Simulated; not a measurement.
SiH₂SO: single-point calculation

- system: SiH₂SO
- method: LC-wPBE/aug-pcseg-1, RKS

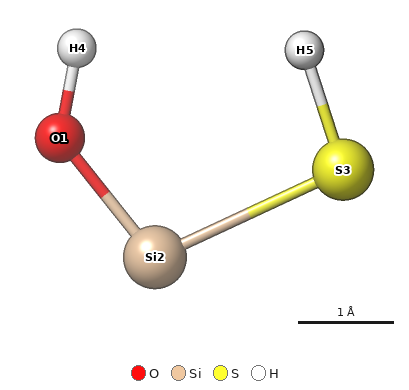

**Figure 1.** The input geometry (ball-and-stick view, seen on its broad side; atoms are numbered from 1 in the order of the input).

### Results in brief

- outcome: converged
- total energy: −763.854568 hartree
- basis functions: 95
- SCF solution under orbital rotations: stable
- hardware: 1 thread of Intel Xeon @ 2.70GHz, 189 GiB of memory available, shared host
- wall time: 3.3 s
- peak memory: 0.16 GiB

### Input file
```yaml
crystal:
  periodic: [false, false, false]
  atoms:
    - {symbol: O, position_ang: [-1.021250, 1.489670, -2.448360]}
    - {symbol: Si, position_ang: [-0.557290, 2.999480, -2.159910]}
    - {symbol: S, position_ang: [0.769680, 2.807290, -0.413340]}
    - {symbol: H, position_ang: [-0.810200, 0.670010, -1.988310]}
    - {symbol: H, position_ang: [0.750880, 1.481610, -0.321970]}
basis:
  gaussian: {orbitals: aug-pcseg-1.json}
total_charge: 0
hamiltonian: {xc: {name: LC-wPBE}}
```

Launch command:
```bash
dft run job.yaml --threads 1 --pin off --max-ram 2610MiB --events-out events.jsonl --progress --plain --runs-dir runs
```

### Log
```
Functional definition: LC-wPBE
  name "LC-wPBE"
  parameter omega = 0.4/bohr
  exchange = pbe_x_sr(omega) + exact_x_lr(omega)
  correlation = pbe_c
866 factors; their error is unknown
456 factors; integrals over basis functions are off by at most 3.1e-5 eV
mean field evaluation 1: about -20781.1440 eV, gradient 4.9e1 eV
mean field evaluation 2: about -20779.7219 eV, gradient 5.9e1 eV
mean field evaluation 4: about -20785.5668 eV, gradient 1.3e0 eV
mean field evaluation 8: about -20785.5416 eV, gradient 1.1e-1 eV
mean field evaluation 16: about -20785.5417 eV, gradient 1.1e-5 eV
mean field -20785.54168803 eV, -763.8545680890 hartree, gradient 1.1e-5 eV, S^2 0.000000; 0 other end points of the search recorded, 0 dependent functions left out
reference -20785.54168804 eV, -763.8545680894 hartree; 20, 20 occupied and 75, 75 virtual orbitals, 866 factors
Total energy: -20785.54168804 eV, -763.8545680894 hartree
```
